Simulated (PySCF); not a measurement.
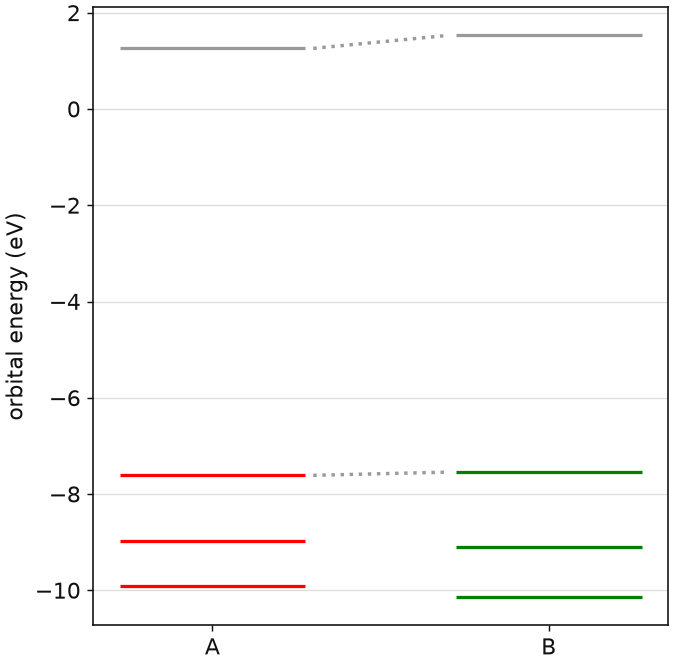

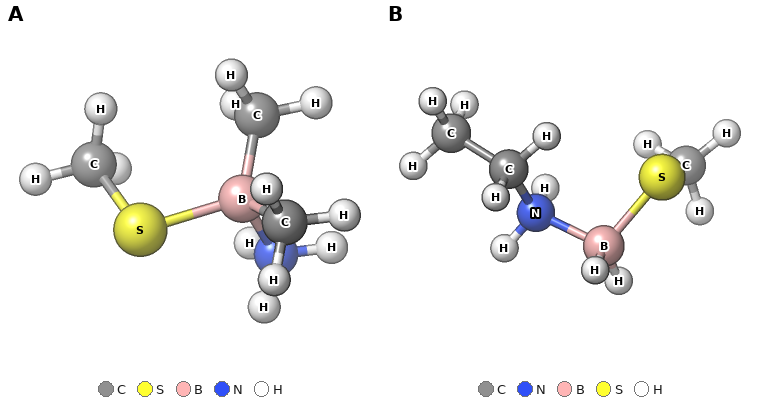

Related molecules: A is C₃H₁₂BNS, SMILES CS[B-](C)(C)[NH3+]; B is C₃H₁₂BNS, SMILES CC[NH2+][BH2-]SC. Frontier orbital energies, ωB97X-D/def2-SVPD, PySCF 2.14.0, at a GFN2-xTB geometry (no frequency check); drawn are at most three filled levels and, in grey, the LUMO with any level within 0.03 eV of it; dotted lines join the HOMOs and the LUMOs.

Q: What does the change do to the frontier levels?

A: From A to B the HOMO rises by 0.07 eV and the LUMO rises by 0.27 eV, so the separation goes from 8.87 to 9.07 eV.

Caveats, for all or some of the runs: empty levels above zero depend strongly on the basis; one conformer of a flexible molecule; the tight-binding geometry is rougher than a DFT one and adds to the error.

Timing: of two timed runs behind this (TDDFT wB97X-D/def2-SVPD; inputs of 18 atoms), the shorter needed 74 s of wall time and the longer 77 s, on one thread of Arm Neoverse N1. The hosts were shared, so the times are rough.
